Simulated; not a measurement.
C₂H₄FNSi (SMILES N=C1[SiH2]C1F)

```yaml
atoms:
  - { symbol: N, position_ang: [-0.3504, 1.4741, -1.3014] }
  - { symbol: C, position_ang: [-0.2486, 0.4301, -0.5900] }
  - { symbol: Si, position_ang: [0.7859, -0.9526, 0.1738] }
  - { symbol: C, position_ang: [-0.7170, 0.0728, 0.7780] }
  - { symbol: F, position_ang: [-0.7555, 1.0202, 1.7709] }
  - { symbol: H, position_ang: [0.2433, 1.4030, -2.1360] }
  - { symbol: H, position_ang: [2.1600, -0.5526, 0.5497] }
  - { symbol: H, position_ang: [0.6042, -2.4106, -0.0315] }
  - { symbol: H, position_ang: [-1.6333, -0.5307, 0.7695] }
```

All numbers below come from RKS B3LYP-D4/6-31G* in the program.

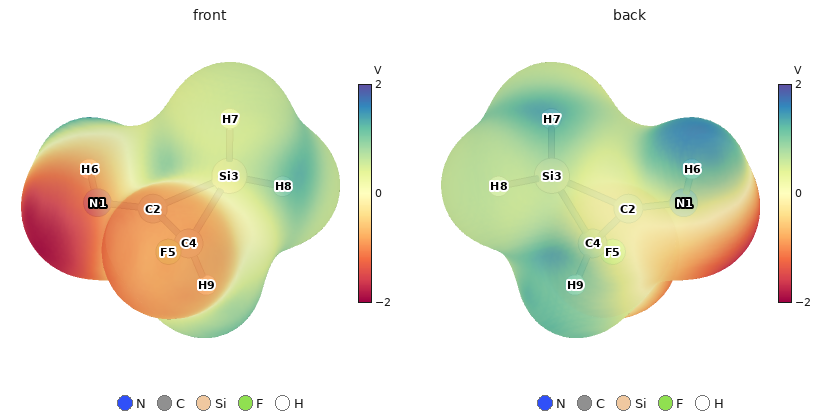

Figure 1. The molecular electrostatic potential painted on the density surface at 0.002 e/bohr³, seen from the front and from behind; the colour scale runs from red (negative) to blue (positive).

Q: Which sites attract a positive test charge, and which a negative one?

A: A positive charge is drawn to the negative regions and a negative charge to the positive ones. The most negative region (about −1.9 V) lies over N1, the most positive (about +1.6 V) over H6. N1 is a likely acceptor of a hydrogen bond.

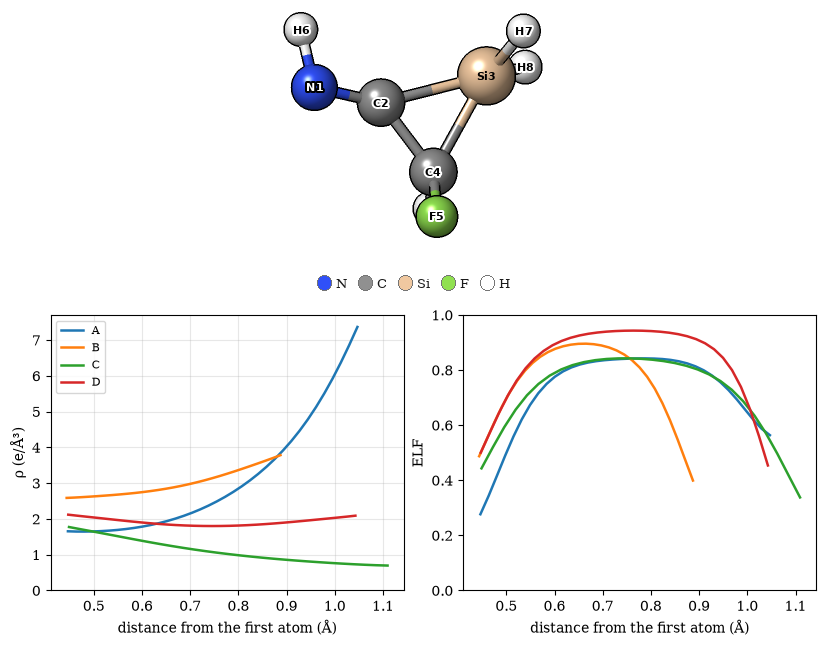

Figure 2. Electron density and ELF along straight lines between neighbouring atoms. The curves leave out the atomic cores. The structure is drawn too.

Q: Which curve belongs to which contact (C–C, C–F, C–N and C–Si)? The first atom named is at distance zero.

A: Curve A: C–F (1.37 Å): ρ at the midpoint is about 2.1 e/Å³, with its minimum of 1.6 e/Å³ about 0.5 Å from C; the ELF peaks at about 0.85 between the atoms; a polar covalent bond. Curve B: C–N (1.27 Å): ρ is about 2.8 e/Å³ halfway; the ELF peaks at about 0.90 between the atoms; a short, multiple covalent bond. Curve C: C–Si (1.89 Å): the density is about 0.81 e/Å³ at the midpoint; the ELF peaks at about 0.85 between the atoms; a shared electron pair. Curve D: C–C (1.49 Å): the density is about 1.8 e/Å³ at the midpoint; the ELF peaks at about 0.95 between the atoms; localised, covalent bonding.

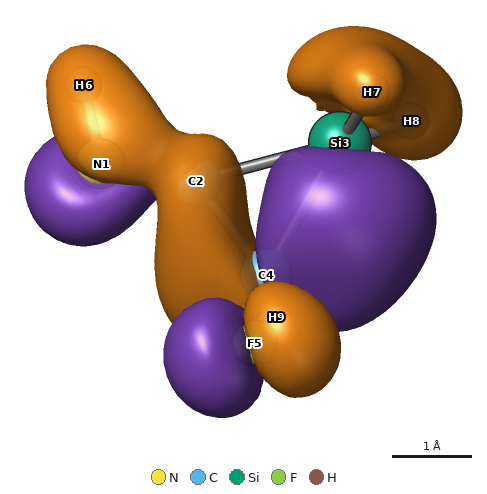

Figure 3. The HOMO−1 at ±0.08 Å⁻³ᐟ² (orange and purple are the two phases), seen across its widest extent.

Q: Describe this orbital and give its energy.

A: It lies mainly on C4 (about 30 %), Si3 (about 20 %), F5 (about 20 %), N1 (about 10 %) and C2 (about 10 %). Its energy is −7.45 eV.

The B3LYP-D4/6-31G* relaxation behind this (9 atoms in its input) took 38 s of wall time on one thread of Intel Xeon Platinum 8488C (Sapphire Rapids), with a peak memory of 0.19 GiB. The command was `dft run input.yaml --threads 1 --pin off --max-ram 2048MiB --backend cpu --events-out ev --progress --plain --runs-dir out`. The host was shared, and the program was a development build.
